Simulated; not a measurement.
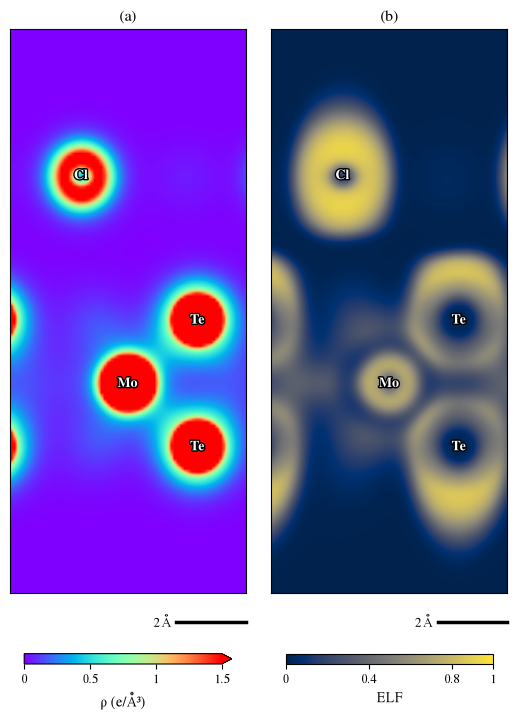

Figure 1: Te$_{2}$MoCl (slab). (a) valence electron density; (b) electron localisation function on the (110) plane of the calculation cell, a cut from vacuum to vacuum.

A point of a scan over the structure, not its minimum; not relaxed (largest force 0.3 eV/Å); PAW files of the earlier set (soft_1); spin-polarised.

All numbers below come from DFT PBE+D3(BJ), scalar-relativistic, plane waves, PAW.

Q: Interpret the plot.

A: The section cuts through Mo, Te and Cl sites. Te–Mo (2.72 Å): ρ is about 0.45 e/Å³ halfway; the ELF is about 0.55 at the midpoint. The density dies away to nearly zero in the vacuum. The features right at Mo lie inside the PAW spheres, where the map follows smoothed inner orbitals and isn't to be read closely.

Q: How are the moments arranged in this solution?

A: A single local moment; site moments Cl: +0.9 μB in one cell of 4 atoms.

The PBE+D3(BJ) single point behind this (4 atoms in its input) took 28 s of wall time on 2 threads of Intel Xeon Platinum 8259CL (Skylake/Cascade Lake), with a peak memory of 0.68 GiB. The host was shared with other jobs. The program was a development build.
